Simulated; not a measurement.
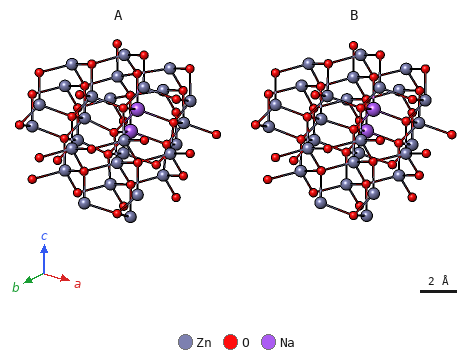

Two geometries of a defect cell of composition Zn$_{46}$O$_{48}$Na$_{2}$, drawn at one scale. One is the start of a relaxation, the other its converged end. The picture is a ball-and-stick view of the atoms within 5.8 Å of the atom that moves most (axes of the cell of the calculation (origin shifted)), seen from a free direction.

Method: DFT, PBEsol, PAW, plane waves. Set-up: plane-wave cutoff 420 eV; k-point mesh 1 × 1 × 1; mesh shifted by (0.25, 0.25, 0.25); collinear spin; atoms relaxed in a fixed cell; force threshold 0.03 eV/Å; at most 80 steps.

> Which geometry has the lower energy?

Structure A is the relaxed one. After 4 geometry steps the energy has fallen by 2.360 eV per cell of the calculation. Largest force component: 2.7 eV/Å at the start, 0.014 eV/Å at the end. The largest move is that of an O atom, 0.28 Å along [−1 1 −1]. By element the largest moves are O 0.28 Å, Zn 0.08 Å, Na 0.02 Å. The cell stays as it was. Some distances before and after: Na–O 1.952 → 2.198 Å, Na–O 1.924 → 2.150 Å, Na–O 1.966 → 2.184 Å, Na–O 1.998 → 2.201 Å. Bond angles that change, for instance: Zn–O–Zn 106.8° → 120.7°, Na–O–Na 110.2° → 99.3°, Zn–O–Na 111.0° → 103.5°. The program noted that the starting moments weren't kept.

The PBEsol relaxation behind this (96 atoms in its input) took 19 s on one NVIDIA GB300 GPU, with 8 threads of Arm Neoverse V2. Command: `dft run in.yaml --threads 8 --pin off --max-ram 118750MiB --runs-dir r --events-out ev --progress --plain --backend cuda --devices 0,`. The host was shared, so the time is rough. The program was a development build.
